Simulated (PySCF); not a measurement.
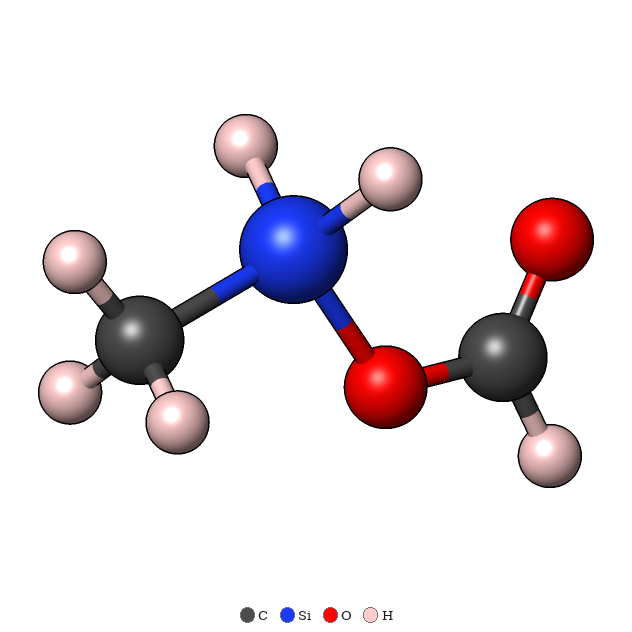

Simulated data, not a measurement (program: PySCF).

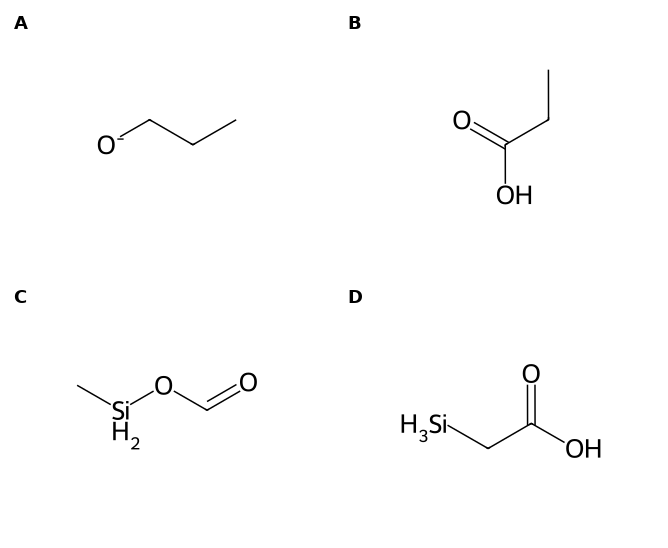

The first picture shows one of the molecules drawn in the second. Which?

C, `C[SiH2]OC=O`.

Time and hardware: 4 timed runs behind this (inputs of 11 atoms) took 20 to 31 s of wall time each, on one thread (processor not recorded).
